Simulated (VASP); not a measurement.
# Density of states by layer: Cu(110)

A slab of 7 layers with Cu(110) faces, not relaxed. A PBEsol calculation by VASP (a plane-wave cutoff of 360 eV and 7 × 10 × 1 k-points). The map gives each layer's density of states an atom. Energies come in steps of 0.2 eV.

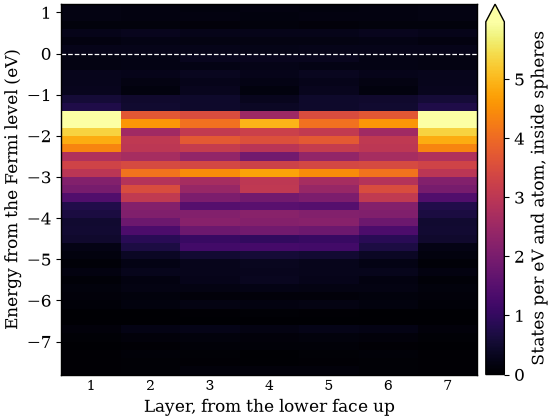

The filled d band is narrower in the outermost layers, with a standard deviation of 0.6 eV against 0.9 eV in the middle. Atoms with fewer neighbours have narrower bands, which is what this shows. The centre of the filled d band lies 0.6 eV higher in the outermost layers.

Measured cost: 74 s on 4 MPI ranks of AMD EPYC 7R43 (Zen 3), shared host (VASP, SCF, PBEsol, Cu, 7 atoms, k-mesh 7×10×1, cutoff 360 eV).
